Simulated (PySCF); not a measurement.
```xyz
12

N    -3.3755    2.0758   -0.5482
C    -2.4773    1.3918   -0.3589
C    -1.3948    0.5284   -0.1221
N    -0.1116    0.8678   -0.2435
N     0.5748   -0.2014    0.0589
Ge    2.4262   -0.2395    0.0113
N    -0.1592   -1.2484    0.3779
C    -1.4040   -0.8287    0.2760
F    -2.4434   -1.5984    0.5203
H     2.7799   -1.1725   -1.0967
H     2.8321   -0.7611    1.3456
H     2.7541    1.1856   -0.2467
```

Geometry: GFN2-xTB.

Level of theory: PySCF, CAM-B3LYP/def2-SVPD, SCF density, gas phase.

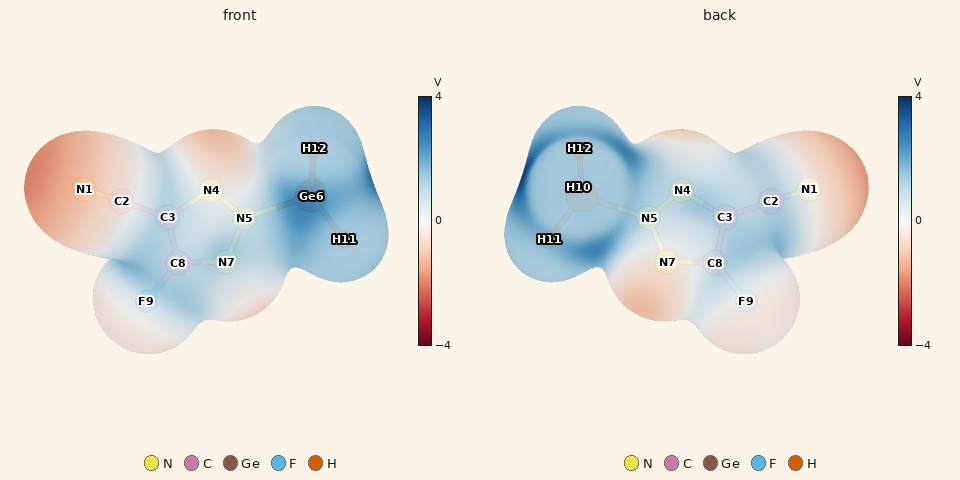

C3H3FGeN4 (SMILES N#Cc1n[n]([GeH3])nc1F). The electrostatic potential painted on the density surface at 0.004 e/bohr³, seen from the front and from behind; red is negative and blue positive.

Which sites attract a positive test charge, and which a negative one?

Answer. A positive charge is drawn to the negative regions and a negative charge to the positive ones. The most negative region (about −1.9 V) lies over N1, the most positive (about +3.5 V) over Ge6. N1 is a likely acceptor of a hydrogen bond.

What dipole moment does the calculation give?

Answer. Its dipole moment is 5.90 D.

Run time: the TDDFT CAM-B3LYP/def2-SVPD run behind this (12 atoms in its input) took 88 s (wall time) on one thread of Arm Neoverse V1, with a peak memory of 1 GiB. The host was shared with other jobs.
